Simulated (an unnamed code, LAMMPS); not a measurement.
# Li+ TFSI- in propylene carbonate and sulfolane at 400 K (145 atoms): cost and accuracy of settings, part 4 of 4

One fixed geometry of Li+ TFSI- in propylene carbonate and sulfolane at 400 K (145 atoms) is solved on a ladder of settings. A setting counts as converged where the r.m.s. difference of forces stays under 1 % of the r.m.s. force.

unnamed code; Kohn-Sham DFT, PBE+D4, PAW (set soft_2), plane waves.

The cell: 25 O, 8 S, 38 C, 66 H, 1 N, 6 F and 1 Li. The network of contacts between molecules at the start is that of the classical potential that made the cell. The density was typed from a rule of thumb and may lie off the real one at this temperature. Only the Γ point is sampled in the main run, in a cell whose shortest periodic width is 12 Å.

So far. Step 9 (Support functions medium): Forces differ from the reference by 5.7 meV/Å r.m.s., 0.54 % of their size, within a tolerance of 1 %; the energy by -4.4 meV/atom and the pressure by -0.027 GPa. It took 2.9 min and 17 cycles; the reference's time can't be set against it, since the two runs asked for unlike analyses. Step 11 (Another setting: basis.ecutrho_ratio = 8 and …): Forces differ from the reference by 0.004 meV/Å r.m.s., 3.0e-4 % of their size, well within a tolerance of 1 %.

## Step 14: Local order (continued)

Bonds by pair of elements; cutoffs follow the first minimum of g(r), held within bounds set by covalent radii, and pairs that aren't listed don't count as bonded:

```csv
pair A-B,cutoff (Å),bonds,mean length (Å),spread (Å),shortest (Å),B about A,A about B
H-C,1.34,66,1.09,0.035,1.02,1,1.74
C-C,1.85,24,1.51,0.031,1.44,1.26,1.26
C-O,1.73,15,1.34,0.078,1.17,0.395,0.6
C-S,2.21,14,1.77,0.038,1.69,0.368,1.75
C-F,1.62,6,1.37,0.033,1.31,0.158,1
O-S,1.93,16,1.46,0.023,1.42,0.64,2
O-Li,2.43,4,1.99,0.031,1.94,0.16,4
S-N,1.98,2,1.57,0,1.57,0.25,2
```

How many atoms have how many bonded neighbours:

```
element  mean   1   2  3   4
      C  3.92   0   0  3  35
      F     1   6   0  0   0
      H     1  66   0  0   0
     Li     4   0   0  0   1
      N     2   0   1  0   0
      O   1.4  15  10  0   0
      S     4   0   0  0   8
```

Bond angles, per cent of each kind in bins of 5°:

```
angle (°)  C-C-H  H-C-H  C-S-O  H-C-S  C-C-C
    90–95    1.1    0.0    0.0    0.0    0.0
   95–100    2.1    2.8    0.0    4.2    0.0
  100–105    7.5   13.9   10.7   12.5   33.3
  105–110   32.3   41.7   60.7   37.5   33.3
  110–115   38.7   22.2   25.0   41.7   26.7
  115–120   14.0   16.7    3.6    4.2    6.7
  120–125    3.2    2.8    0.0    0.0    0.0
  125–130    1.1    0.0    0.0    0.0    0.0
```

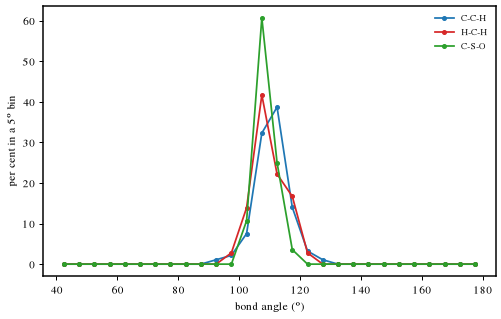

Distributions of the most common bond angles.

Bond angles (no mean is given where the spread exceeds 20°):

```csv
angle,count,mean (°),spread (°)
C-C-H,93,111,5.2
H-C-H,36,110,5.4
C-S-O,28,108,3.4
H-C-S,24,109,4.4
C-C-C,15,108,4
```

Bond length by coordination (bonds to H left out):

| element | coordination | atoms | mean bond length (Å) |
| --- | --- | --- | --- |
| C | 3 | 3 | 1.29 |
| C | 4 | 35 | 1.54 |
| O | 1 | 15 | 1.43 |
| O | 2 | 10 | 1.50 |

Rings of the network by King's shortest-path rule, up to 12 atoms, one path for each pair of neighbours; H, halogens, alkali and alkaline-earth atoms are left out, and the last column divides by all other atoms, bonded or not:

```csv
ring size (atoms),rings,per network atom
5,9,0.125
```

Counting bonds as in the table, 92 % of C atoms have 4, all F atoms have 1, all H atoms have 1 and all Li atoms have 4 bonded neighbours. The C-C-H angle averages 111° with a spread of 5°. All rings counted have 5 atoms.

Local excerpt of 13 atoms (numbers count through the whole input) about S92, which bears the longest force; x, y, z are measured from there.

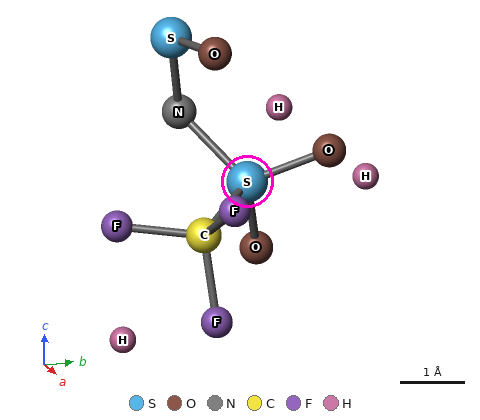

The atoms of the table, within 3.6 Å (arrows a, b, c point along x, y, z); some may hide others; the central atom is ringed.

| atom | x | y | z | distance (Å) | bonds | Löwdin charge (e) | Fx | Fy | Fz (eV/Å) |
| --- | --- | --- | --- | --- | --- | --- | --- | --- | --- |
| S92 | 0.00 | 0.00 | 0.00 | 0.00 | 4 | 2.22 | -2.35 | 4.17 | -2.69 |
| O94 | 0.61 | 1.14 | 0.61 | 1.43 | 1 | -0.74 | 0.92 | 0.50 | 0.96 |
| O93 | -0.64 | 0.41 | -1.29 | 1.50 | 1 | -0.72 | 0.43 | -1.80 | 2.11 |
| N91 | -0.92 | -0.85 | 0.94 | 1.57 | 2 | -0.88 | -1.49 | -0.29 | 0.43 |
| C95 | 1.26 | -1.13 | -0.44 | 1.75 | 4 | 0.62 | 2.38 | -2.45 | -2.06 |
| F98 | 0.75 | -2.41 | -0.35 | 2.55 | 1 | -0.22 | 1.23 | 1.24 | -0.54 |
| F97 | 1.53 | -0.96 | -1.80 | 2.55 | 1 | -0.22 | 0.48 | -0.05 | 1.54 |
| F96 | 2.43 | -1.03 | 0.30 | 2.66 | 1 | -0.21 | -1.36 | -0.22 | -1.43 |
| S99 | -0.34 | -1.22 | 2.35 | 2.67 | 4 | 2.19 | 0.58 | 0.91 | 1.89 |
| O101 | 1.07 | -0.97 | 2.49 | 2.88 | 1 | -0.74 | 0.71 | -0.16 | 0.22 |
| H60 | -3.02 | 1.54 | 0.23 | 3.40 | 1 | 0.26 | -0.06 | -2.78 | 0.42 |
| H40 | -1.37 | -1.52 | -2.90 | 3.55 | 1 | 0.17 | -0.89 | 0.05 | -1.03 |
| H59 | -2.25 | 2.75 | -0.75 | 3.63 | 1 | 0.23 | 0.14 | -0.09 | -1.10 |

The column of bonds counts only the pairs H-C within 1.34 Å, C-C within 1.85 Å, C-O within 1.73 Å, C-S within 2.21 Å, C-F within 1.62 Å, O-S within 1.93 Å, O-Li within 2.43 Å, S-N within 1.98 Å; other neighbours, such as metal atoms beside each other in a compound, aren't counted, and periodic images can show an atom twice.

## Step 15: What came out

```json
{
  "free energy per atom": "-258.0433 eV/atom",
  "pressure": "3.239 GPa",
  "r.m.s. force component": "1.065 eV/Å",
  "gap (highest filled to lowest empty level)": "4.267 eV",
  "wall time of the 8 DFT runs": "16 min"
}
```

**Reading.** Tightening the reference moves its forces by 0.38 % with a cutoff of 500 eV and 0.086 % with the k-mesh 2×2×2, within the tolerance. Of the other numerical variants, basis.ecutrho_ratio = 8 and crystal.symmetry.detect = false (3.0e-4 %), support functions medium (0.54 %) and support functions low (0.54 %) stay within 1 % of the reference; cutoff 300 eV (8.5 %) lies over 1 %. The change to functional PBE0+D4 moves the forces by 343 meV/Å r.m.s. (32 %). At 145 atoms the fastest of the runs at a preset level, support functions low, takes roughly 6.0 times the time of plane waves (whose run also made extra analyses, so the like-for-like ratio is larger), in 14 SCF cycles against 11. Differences between support functions and plane waves include what basis error the plane-wave run still has. The gap changes by +2.56 eV with PBE0 (besides, the parameters of the dispersion term change with the functional).

The highest filled and lowest empty levels differ by 4.27 eV (at Γ alone); a semilocal functional tends to put such gaps too low. In a disordered cell it changes from sample to sample and from frame to frame. Counting bonds as in the table, 92 % of C atoms have 4, all F atoms have 1, all H atoms have 1 and all Li atoms have 4 bonded neighbours.

Caveats: The force components of 1.1 eV/Å r.m.s. hold both thermal displacement and the mismatch between the potential that made the cell and DFT, above all in bond lengths inside molecules. The pressure of 3.2 GPa is that of one thermal frame, in which the classical model's bond lengths enter as well as the volume, without the kinetic term and with the strain of bonds inside molecules.

Measured cost of this study's runs, whether or not they are used above (LiH66C38S8NO25F6, 145 atoms), on shared hosts:

| program | run | level | k-mesh | cutoff | hardware | runs | wall time |
| --- | --- | --- | --- | --- | --- | --- | --- |
| unnamed code | SCF and DOS | PBE+D4 | 1×1×1 | 420 eV | 4 threads of Arm Neoverse V2 | 2 | 25 to 26 s each |
| unnamed code | SCF and DOS | PBE+D4 | 2×2×2 | 420 eV | 4 threads of Arm Neoverse V2 | 1 | 3.6 min |
| unnamed code | SCF and DOS | PBE+D4, low-accuracy support functions | 1×1×1 | 420 eV | 4 threads of Arm Neoverse V2 | 1 | 2.5 min |
| unnamed code | SCF and DOS (altered settings) | PBE+D4 | 1×1×1 | 300 eV | 4 threads of Arm Neoverse V2 | 1 | 18 s |
| unnamed code | SCF and DOS | PBE+D4 | 1×1×1 | 500 eV | 4 threads of Arm Neoverse V2 | 1 | 29 s |
| unnamed code | SCF and DOS | PBE0+D4 | 1×1×1 | 420 eV | 4 threads of Arm Neoverse V2 | 1 | 5.2 min |
| unnamed code | SCF and DOS | PBE+D4, medium-accuracy support functions | 1×1×1 | 631 eV | 4 threads of Arm Neoverse V2 | 1 | 2.9 min |

[Logs are printed without paths, hosts, clocks, repeated set-up lines and the standing remarks that a program may print on its own settings, such as how far it seeks lower states.]

[Hosts, paths, dates, database ids (printed as entryN), source tags and the programs' standing remarks are cut or masked in the printed files.]
